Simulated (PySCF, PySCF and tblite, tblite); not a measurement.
# C₄H₉BClN: a path driven as rotation about a bond, and NMR exchange, part 2 of 2

PySCF and tblite. Atoms count from 0.

### Step 7. Shieldings, start: BP86/pcSseg-1

What the job is given:

```
{"job": {"kind": "nmr", "xc": "BP86", "basis": "pcSseg-1", "pop": false}, "charge": 0, "multiplicity": 1}
C      2.937623    -0.613263    -0.163259
C      1.704312    -0.493512     0.317992
B      0.569163     0.327556    -0.374263
Cl     1.046116     1.433273    -1.647966
N     -0.780025     0.244766    -0.047522
C     -1.824489     1.033649    -0.668499
C     -1.332834    -0.652750     0.943480
H      3.705446    -1.180363     0.339315
H      3.226544    -0.145803    -1.090961
H      1.496022    -0.993358     1.257728
H     -2.349851     1.621237     0.089575
H     -1.397660     1.707251    -1.405835
H     -2.549020     0.379285    -1.161348
H     -0.554581    -1.260123     1.392444
H     -1.836812    -0.082650     1.729519
H     -2.067551    -1.316250     0.478189
```

The program printed:

```text
coarse grid: 13696 points
cycle   1  E = -697.5738608368  dE =  5.557e-01  |g| = 5.300e-01  |ddm| = 3.472e+00
cycle   2  E = -697.5162436449  dE =  5.762e-02  |g| = 7.097e-01  |ddm| = 1.171e+00
cycle   3  E = -697.6484972367  dE = -1.323e-01  |g| = 1.289e-01  |ddm| = 7.319e-01
cycle   4  E = -697.6519111071  dE = -3.414e-03  |g| = 6.292e-02  |ddm| = 1.536e-01
cycle   5  E = -697.6528510194  dE = -9.399e-04  |g| = 1.601e-02  |ddm| = 5.548e-02
cycle   6  E = -697.6529135174  dE = -6.250e-05  |g| = 4.359e-03  |ddm| = 1.845e-02
cycle   7  E = -697.6529167193  dE = -3.202e-06  |g| = 2.570e-03  |ddm| = 4.748e-03
final grid: 127128 points
cycle   8  E = -697.6998243424  dE = -4.026e-05  |g| = 8.822e-03  |ddm| = 2.773e-02
cycle   9  E = -697.6997768813  dE =  4.746e-05  |g| = 1.612e-02  |ddm| = 1.836e-02
cycle  10  E = -697.6998389780  dE = -6.210e-05  |g| = 3.367e-03  |ddm| = 1.300e-02
cycle  11  E = -697.6998418531  dE = -2.875e-06  |g| = 7.382e-04  |ddm| = 2.823e-03
cycle  12  E = -697.6998419837  dE = -1.307e-07  |g| = 3.806e-04  |ddm| = 7.459e-04
cycle  13  E = -697.6998419920  dE = -8.268e-09  |g| = 6.246e-05  |ddm| = 3.309e-04
cycle  14  E = -697.6998419930  dE = -9.923e-10  |g| = 1.002e-05  |ddm| = 7.525e-05
converged SCF energy = -697.6998419930

GIAO shielding tensors (ppm)
atom      isotropic    diamagn.    paramagn.     s11        s22        s33       span
  0 C       38.593     252.560    -213.967    -78.466     33.716    160.529    238.996
  1 C       44.139     259.571    -215.432    -71.620     32.735    171.302    242.923
  2 B       65.588     195.512    -129.924     41.341     68.614     86.810     45.468
  3 Cl     855.370    1151.172    -295.801    669.837    892.563   1003.712    333.875
  4 N      138.627     324.111    -185.485     38.178    172.711    204.992    166.814
  5 C      138.408     245.331    -106.922    117.070    120.220    177.935     60.865
  6 C      139.930     247.297    -107.367    115.892    124.516    179.383     63.491
  7 H       25.321      28.839      -3.518     22.666     24.952     28.344      5.678
  8 H       25.159      31.785      -6.627     21.323     23.788     30.365      9.043
  9 H       24.972      33.413      -8.441     21.932     23.608     29.376      7.444
 10 H       29.106      28.758       0.347     25.511     26.557     35.248      9.737
 11 H       27.066      30.103      -3.037     20.631     29.762     30.805     10.174
 12 H       29.104      28.922       0.182     25.664     26.472     35.176      9.512
 13 H       27.791      31.916      -4.125     22.464     28.306     32.602     10.138
 14 H       28.912      29.801      -0.889     25.226     26.383     35.126      9.900
 15 H       28.957      29.898      -0.941     25.231     26.577     35.063      9.831
```

Wall time 30 s (1 thread of AMD EPYC 7B13, shared host); peak memory 0.66 GiB.

In short: HOMO -6.06 eV, LUMO -1.76 eV; dipole 2.75 D.

### Step 8. Shieldings, saddle of leg 1: BP86/pcSseg-1

What the job is given:

```
{"job": {"kind": "nmr", "xc": "BP86", "basis": "pcSseg-1", "pop": false}, "charge": 0, "multiplicity": 1}
C      2.986553    -0.459376    -0.390214
C      1.685165    -0.743777    -0.349734
B      0.565449     0.267273     0.020914
Cl     0.994978     1.898906     0.418914
N     -0.838140    -0.137871     0.038145
C     -1.688450     0.461276    -0.975937
C     -1.481157    -0.158396     1.340632
H      3.734830    -1.190807    -0.652836
H      3.350755     0.529511    -0.158367
H      1.377368    -1.753938    -0.592328
H     -1.920525     1.516697    -0.768938
H     -1.190540     0.397662    -1.942065
H     -2.625142    -0.097347    -1.025255
H     -0.833197    -0.670051     2.050352
H     -1.697522     0.849393     1.725530
H     -2.420423    -0.709154     1.261188
```

The program printed:

```text
coarse grid: 13696 points
cycle   1  E = -697.5264222542  dE =  5.358e-01  |g| = 5.698e-01  |ddm| = 3.517e+00
cycle   2  E = -697.4131292739  dE =  1.133e-01  |g| = 8.823e-01  |ddm| = 1.712e+00
cycle   3  E = -697.6072967518  dE = -1.942e-01  |g| = 1.761e-01  |ddm| = 1.244e+00
cycle   4  E = -697.6141257695  dE = -6.829e-03  |g| = 5.636e-02  |ddm| = 2.077e-01
cycle   5  E = -697.6147119422  dE = -5.862e-04  |g| = 3.095e-02  |ddm| = 6.486e-02
cycle   6  E = -697.6149691128  dE = -2.572e-04  |g| = 6.857e-03  |ddm| = 2.976e-02
cycle   7  E = -697.6149794199  dE = -1.031e-05  |g| = 1.993e-03  |ddm| = 7.012e-03
cycle   8  E = -697.6149803638  dE = -9.439e-07  |g| = 2.495e-04  |ddm| = 2.289e-03
final grid: 127128 points
cycle   9  E = -697.6622171504  dE = -4.773e-05  |g| = 7.159e-03  |ddm| = 2.915e-02
cycle  10  E = -697.6622020367  dE =  1.511e-05  |g| = 1.002e-02  |ddm| = 1.598e-02
cycle  11  E = -697.6622271568  dE = -2.512e-05  |g| = 2.212e-03  |ddm| = 1.142e-02
cycle  12  E = -697.6622280870  dE = -9.301e-07  |g| = 9.723e-04  |ddm| = 2.707e-03
cycle  13  E = -697.6622283083  dE = -2.213e-07  |g| = 2.346e-04  |ddm| = 8.642e-04
cycle  14  E = -697.6622283226  dE = -1.427e-08  |g| = 5.210e-05  |ddm| = 2.610e-04
cycle  15  E = -697.6622283232  dE = -5.712e-10  |g| = 1.119e-05  |ddm| = 5.849e-05
converged SCF energy = -697.6622283232

GIAO shielding tensors (ppm)
atom      isotropic    diamagn.    paramagn.     s11        s22        s33       span
  0 C       25.425     253.274    -227.849   -102.688     16.448    162.516    265.204
  1 C       34.186     257.038    -222.852    -76.780     23.757    155.580    232.360
  2 B       43.307     195.691    -152.383     16.386     34.230     79.306     62.921
  3 Cl     720.195    1150.925    -430.730    328.585    745.968   1086.032    757.447
  4 N      213.812     323.414    -109.602    167.563    226.173    247.700     80.137
  5 C      139.832     246.591    -106.758    107.809    131.597    180.091     72.283
  6 C      139.832     246.591    -106.759    107.809    131.595    180.092     72.283
  7 H       24.708      28.355      -3.647     21.634     24.916     27.575      5.941
  8 H       24.476      31.750      -7.274     20.161     23.779     29.487      9.326
  9 H       25.089      32.724      -7.635     21.742     24.372     29.152      7.411
 10 H       29.191      29.741      -0.550     24.489     28.608     34.476      9.987
 11 H       29.125      30.550      -1.426     25.140     26.676     35.558     10.418
 12 H       29.223      29.639      -0.416     24.983     27.119     35.567     10.584
 13 H       29.125      30.551      -1.426     25.140     26.677     35.558     10.418
 14 H       29.191      29.741      -0.550     24.490     28.607     34.477      9.987
 15 H       29.223      29.639      -0.416     24.983     27.120     35.568     10.585
```

Wall time 32 s (1 thread of AMD EPYC 7B13, shared host); peak memory 0.58 GiB.

This run: HOMO -4.89 eV, LUMO -2.87 eV; dipole 0.88 D.

### Step 9. Single-point energy: BP86/pcSseg-1

What the job is given:

```
{"job": {"kind": "sp", "xc": "BP86", "basis": "pcSseg-1", "pop": false}, "charge": 0, "multiplicity": 1}
C      3.032044    -0.435161    -0.387718
C      1.741115    -0.762591    -0.359907
B      0.583367     0.216809     0.005735
Cl     0.952264     1.841641     0.407296
N     -0.831327    -0.165483     0.030142
C     -1.240794    -1.087207     1.071716
C     -1.448300    -0.467092    -1.246757
H      3.807352    -1.140044    -0.645655
H      3.356465     0.565434    -0.148978
H      1.475969    -1.784781    -0.609713
H     -0.940540    -2.126174     0.864808
H     -0.799011    -0.780773     2.018039
H     -2.328221    -1.054884     1.165464
H     -1.156392     0.287239    -1.975034
H     -1.164278    -1.457573    -1.634944
H     -2.533700    -0.440817    -1.130360
```

The program printed:

```text
coarse grid: 13696 points
cycle   1  E = -697.5210584535  dE =  5.519e-01  |g| = 5.741e-01  |ddm| = 3.521e+00
cycle   2  E = -697.4066778561  dE =  1.144e-01  |g| = 8.888e-01  |ddm| = 1.750e+00
cycle   3  E = -697.6042908990  dE = -1.976e-01  |g| = 1.674e-01  |ddm| = 1.252e+00
cycle   4  E = -697.6103009378  dE = -6.010e-03  |g| = 5.423e-02  |ddm| = 1.956e-01
cycle   5  E = -697.6108173930  dE = -5.165e-04  |g| = 3.113e-02  |ddm| = 6.270e-02
cycle   6  E = -697.6110766338  dE = -2.592e-04  |g| = 6.993e-03  |ddm| = 2.890e-02
cycle   7  E = -697.6110874058  dE = -1.077e-05  |g| = 1.982e-03  |ddm| = 7.390e-03
cycle   8  E = -697.6110883307  dE = -9.249e-07  |g| = 2.482e-04  |ddm| = 2.319e-03
final grid: 127128 points
cycle   9  E = -697.6583431383  dE = -4.934e-05  |g| = 7.172e-03  |ddm| = 3.348e-02
cycle  10  E = -697.6583272530  dE =  1.589e-05  |g| = 1.026e-02  |ddm| = 1.718e-02
cycle  11  E = -697.6583528792  dE = -2.563e-05  |g| = 2.373e-03  |ddm| = 1.219e-02
cycle  12  E = -697.6583539408  dE = -1.062e-06  |g| = 9.324e-04  |ddm| = 2.702e-03
cycle  13  E = -697.6583542090  dE = -2.683e-07  |g| = 2.593e-04  |ddm| = 8.439e-04
cycle  14  E = -697.6583542723  dE = -6.325e-08  |g| = 4.948e-05  |ddm| = 2.549e-04
cycle  15  E = -697.6583542728  dE = -5.250e-10  |g| = 1.072e-05  |ddm| = 5.668e-05
converged SCF energy = -697.6583542728
```

Wall time 22 s (1 thread of AMD EPYC 7B13, shared host); peak memory 0.47 GiB.

In short: HOMO -4.75 eV, LUMO -2.85 eV; dipole 1.82 D.

### Step 10. The path in numbers

What the job is given:

```
{"job": {"smiles": "C=CB(Cl)N(C)C", "charge": 0, "mult": 1, "motion": "rotation", "what": "aminoborane", "atoms": [2, 4], "drives": [{"terms": [["t", [1, 2, 4, 5], 0.25], ["t", [1, 2, 4, 6], 0.25], ["t", [3, 2, 4, 5], 0.25], ["t", [3, 2, 4, 6], 0.25]], "by": 180, "n": 12}], "flip": [2, 4], "study": "path", "level": {"kind": "nmr", "xc": "BP86", "basis": "pcSseg-1"}, "fields": [200, 360, 600], "first": 4, "seed": 825, "kind": "path"}, "charge": 0, "multiplicity": 1}
C      2.937623    -0.613263    -0.163259
C      1.704312    -0.493512     0.317992
B      0.569163     0.327556    -0.374263
Cl     1.046116     1.433273    -1.647966
N     -0.780025     0.244766    -0.047522
C     -1.824489     1.033649    -0.668499
C     -1.332834    -0.652750     0.943480
H      3.705446    -1.180363     0.339315
H      3.226544    -0.145803    -1.090961
H      1.496022    -0.993358     1.257728
H     -2.349851     1.621237     0.089575
H     -1.397660     1.707251    -1.405835
H     -2.549020     0.379285    -1.161348
H     -0.554581    -1.260123     1.392444
H     -1.836812    -0.082650     1.729519
H     -2.067551    -1.316250     0.478189
```

The program printed:

```text
stationary points (kcal/mol above the start)
  n  kind          group   xTB      DFT    lowest mode
  0  minimum      C1       0.00     0.00      36.6
  1  saddle       Cs      22.02    23.52    -141.6
  2  saddle       Cs      22.95    26.00    -152.3
  3  minimum      C1      -0.01     0.00      30.0

GFN2-xTB energies: T/K, barrier G, reaction G (kcal/mol), k forward, k back (1/s)
 150.00    20.99    -0.03   8.69e-19   7.82e-19
 200.00    21.06    -0.04    4.6e-11   4.17e-11
 250.00    21.14    -0.05    2.1e-06   1.91e-06
 298.15    21.22    -0.05    0.00222    0.00203
 350.00    21.31    -0.06      0.482      0.442
 400.00    21.41    -0.07       23.4       21.5
 500.00    21.61    -0.08   5.54e+03   5.11e+03

BP86/pcSseg-1 + D3(BJ) energies: T/K, barrier G, reaction G (kcal/mol), k forward, k back (1/s)
 150.00    22.49    -0.02   5.29e-21   4.88e-21
 200.00    22.56    -0.03   9.29e-13   8.58e-13
 250.00    22.64    -0.04   8.54e-08    7.9e-08
 298.15    22.72    -0.05   0.000141   0.000131
 350.00    22.81    -0.05     0.0431       0.04
 400.00    22.91    -0.06       2.68       2.49
 500.00    23.12    -0.07        905        842
```

Hardware: 1 thread of AMD EPYC 7B13, shared host.

Barriers by level (kcal/mol; entropies in cal/(mol K)). Zero-point and thermal terms come from xTB in every row. ΔG‡ leaves symmetry out; the rate counts one path and all 2 saddles; effective ΔG‡, where given, is the barrier that would give that rate by Eyring's equation alone:

| level | ΔE‡ | with zero-point | ΔH‡ | ΔS‡ | ΔG‡ (298 K) | ΔE of reaction | k at 298 K (1/s) | effective ΔG‡ |
| --- | --- | --- | --- | --- | --- | --- | --- | --- |
| GFN2-xTB | 22.02 | 20.85 | 20.50 | -2.4 | 21.22 | -0.01 | 0.0022 | 21.07 |
| BP86/pcSseg-1 + D3(BJ) | 23.52 | 22.35 | 22.01 | -2.4 | 22.72 | 0.00 | 0.00014 | 22.71 |

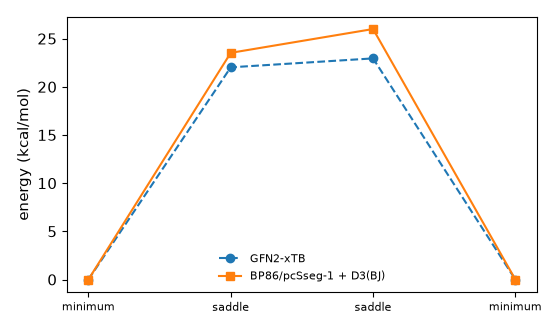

The xTB stationary points, at both levels.

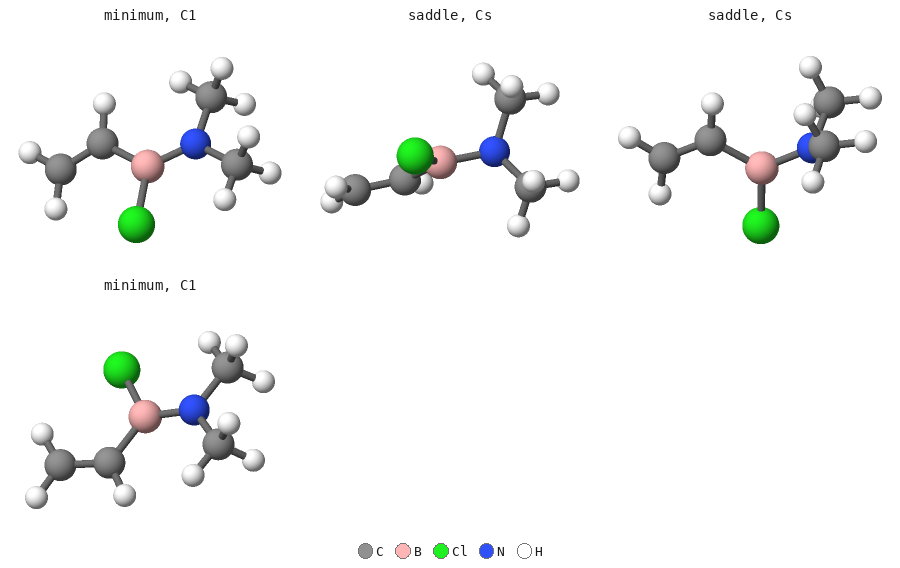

The stationary points in order.

Sites that the driver pairs across this motion, and where their lines would merge (no couplings; faster rotations or exchange between molecules can average them sooner):

| nucleus | sites: shielding (ppm) | proton frequency (MHz) | spread (Hz) | coalescence (K) | lines at 298 K |
| --- | --- | --- | --- | --- | --- |
| $^{13}$C | C5: 138.4; C6: 139.9 | 200 | 77 | 466 | 2 |
| $^{13}$C | C5: 138.4; C6: 139.9 | 360 | 138 | 478 | 2 |
| $^{13}$C | C5: 138.4; C6: 139.9 | 600 | 230 | 488 | 2 |
| $^{1}$H | H10, H11, H12: 28.43; H13, H14, H15: 28.55 | 200 | 26 | 447 | 2 |
| $^{1}$H | H10, H11, H12: 28.43; H13, H14, H15: 28.55 | 360 | 46 | 457 | 2 |
| $^{1}$H | H10, H11, H12: 28.43; H13, H14, H15: 28.55 | 600 | 77 | 467 | 2 |

### Step 11. What came out

What follows sums up all 2 parts.

```
                        quantity                               value
barrier (BP86/pcSseg-1 + D3(BJ))  ΔE‡ 23.5, ΔG‡(298 K) 22.7 kcal/mol
              barrier (GFN2-xTB)                   ΔE‡ 22.0 kcal/mol
                   rate at 298 K                         0.00014 s⁻¹
                 end of the path   the start, renumbered or mirrored
      coalescence of $^{13}$C C5                    488 K at 600 MHz
```

In words: DFT puts the top 23.5 kcal/mol above the start (xTB: 22.0); the rate from the DFT barrier is 0.00014 s⁻¹ at 298 K. An error of 1.4 kcal/mol changes that rate tenfold. The $^{13}$C lines of C5 and its partners, 230 Hz apart at 600 MHz, merge at 488 K, so by this path alone the exchange at 298 K is slow for them; other paths were not followed.
